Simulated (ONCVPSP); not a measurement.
## Run report: Er, pseudopotential generation

- system: erbium (Er, Z = 68), core [Kr] 4d10, reference valence 4f11 5s2 5p6 5d1 6s2, valence charge 22.
- method: ONCV potential, PBEsol, fully relativistic, made with ONCVPSP 4.0.1

## Outcome

- outcome: ended with an error
- hardware: 1 CPU thread, shared host

## Diagnosis

The generator stopped with the message “ERROR pspot: first pseudo wave function has node, program will stop”. In words: the optimised pseudo-wave of the first projector has a node, so the radial equation cannot be inverted for a potential. It was at work on the s channel when it stopped.

## Input
```
# ATOM AND REFERENCE CONFIGURATION
# atsym  z   nc   nv     iexc    psfile
  Er 68.00    9    5  -116133      upf
#
#   n    l    f
    1    0    2.00
    2    0    2.00
    2    1    6.00
    3    0    2.00
    3    1    6.00
    3    2   10.00
    4    0    2.00
    4    1    6.00
    4    2   10.00
    4    3   11.00
    5    0    2.00
    5    1    6.00
    5    2    1.00
    6    0    2.00
#
# PSEUDOPOTENTIAL AND OPTIMIZATION
# lmax
    3
#
#   l,   rc,      ep,       ncon, nbas, qcut
    0    1.65    0.00    4    8    8.20
    1    1.60    0.00    4    9    6.00
    2    2.25    0.00    5    9    4.90
    3    1.30    0.00    5   10   14.80
#
# LOCAL POTENTIAL
# lloc, lpopt,  rc(5),   dvloc0
    4    5    0.90    0.00
#
# VANDERBILT-KLEINMAN-BYLANDER PROJECTORs
# l, nproj, debl
    0    2    3.40
    1    3    0.60
    2    2    0.90
    3    2    2.30
#
# MODEL CORE CHARGE
# icmod, fcfact, rcfact
    3    2.50    1.80
#
# LOG DERIVATIVE ANALYSIS
# epsh1, epsh2, depsh
   -4.00    5.00    0.02
#
# OUTPUT GRID
# rlmax, drl
    6.00    0.01
#
# TEST CONFIGURATIONS
# ncnf
    4
# nvcnf
#   n    l    f
    5
    4    3   12.00
    5    0    2.00
    5    1    6.00
    5    2    0.00
    6    0    2.00
#
    5
    4    3   12.00
    5    0    2.00
    5    1    6.00
    5    2    0.00
    6    0    1.00
#
    5
    4    3   12.00
    5    0    2.00
    5    1    6.00
    5    2    0.00
    6    0    0.00
#
    5
    4    3   11.00
    5    0    2.00
    5    1    6.00
    5    2    0.00
    6    0    2.00
#
```

Command:
```bash
oncvpspr.x < Er.dat > Er.out
```

## Output (extracts)
```
ONCVPSP  (Optimized Norm-Conservinng Vanderbilt PSeudopotential)
relativistic version 4.0.1

#   n    l    f        energy (Ha)
    1    0    2.00    -2.1054747D+03
    2    0    2.00    -3.5373922D+02
    2    1    6.00    -3.0327073D+02    -3.3694498D+02
    3    0    2.00    -7.9479086D+01
    3    1    6.00    -6.5041583D+01    -7.2112260D+01
    3    2   10.00    -5.0894962D+01    -5.2440374D+01
    4    0    2.00    -1.5888983D+01
    4    1    6.00    -1.1346746D+01    -1.2945442D+01
    4    2   10.00    -6.2094343D+00    -6.5008220D+00
    4    3   11.00    -3.3002470D-01    -3.7236672D-01
    5    0    2.00    -2.0555403D+00
    5    1    6.00    -1.0334492D+00    -1.2433483D+00
    5    2    1.00    -7.3201092D-02    -8.4293353D-02
    6    0    2.00    -1.6293445D-01

Reference configufation results
  iterations    36
  all-electron total energy (Ha)   -1.30953441D+04

Begin loop to  construct optimized pseudo wave functions
and semi-local pseudopoentials for all angular momenta

Calculating optimized projector #   1

 for l=   0

    Fraction of norm inside rc  0.849246
    Optimizing pswf for qcut=   8.21 a_B^-1,  ecut=  33.70 Ha
    Residual kinetic energy error=  2.49D-07 Ha
 ERROR pspot:  first pseudo wave function has node,          program will stop
 ERROR pspot: try changing psp parameters for this l
```

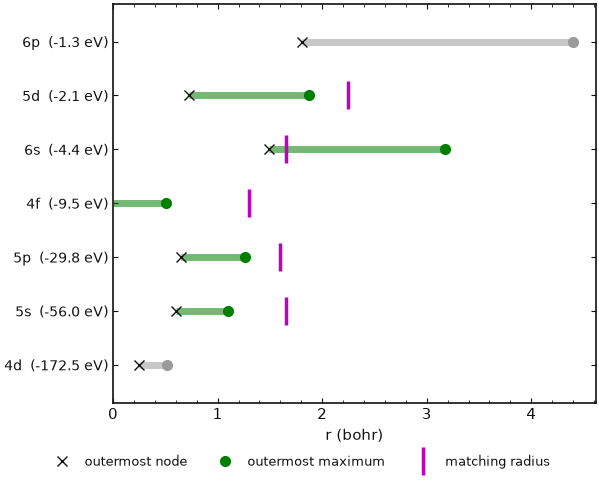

**Figure 1.** Outer shells of the all-electron reference atom: each bar runs from the outermost node (or the nucleus) to the outermost maximum of u(r); the tick is the radius chosen for the pseudo-wave. Shells without a tick have no pseudo-wave of their own. Levels, nodes and maxima are from ld1.x, scalar-relativistic.

- Radii against the shells: 5s: 1.65 bohr, outside the maximum; 5p: 1.60 bohr, outside the maximum; 4f: 1.30 bohr, outside the maximum; 6s: 1.65 bohr, between node and maximum; 5d: 2.25 bohr, outside the maximum.

Run time: the ONCVPSP run behind this lasted 0.33 s of wall time on one thread (processor not recorded).
